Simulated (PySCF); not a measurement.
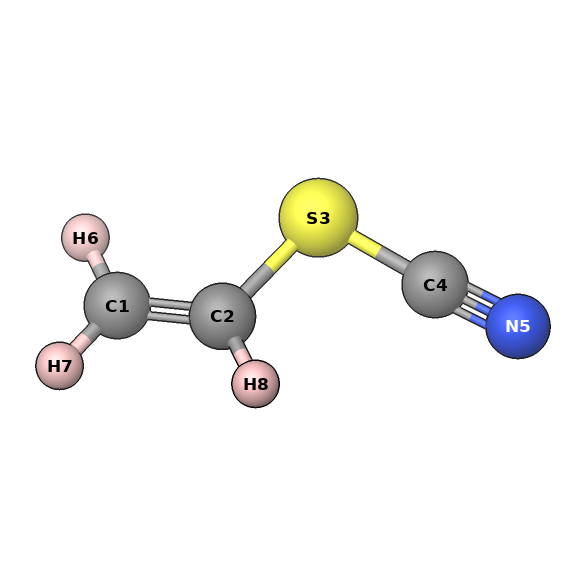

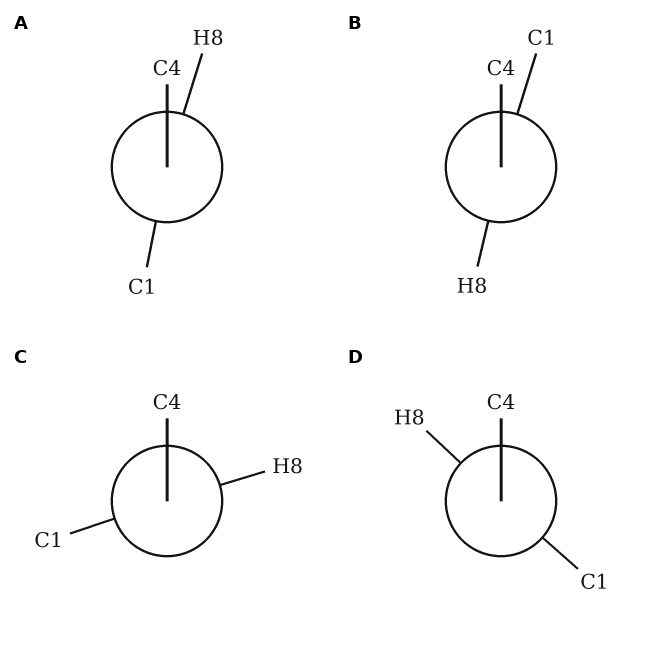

Distant atoms are faded towards the background colour. Bonds that would overlap in a projection are set slightly apart. Computed geometry: PBE0-D3(BJ)/def2-SVP optimisation. No frequency run is at hand to confirm it as a minimum.

Which Newman projection shows the view along S3–C2, with S3 in front?

Answer. A. The torsion angle C4–S3–C2–C1 is −169°, antiperiplanar (anti).

Cost: the PBE0-D3(BJ)/def2-SVP geometry optimisation behind this (8 atoms in its input) took 21 s of wall time on one thread of Arm Neoverse V1, with a peak memory of 0.36 GiB. The host was shared, so the time is rough.
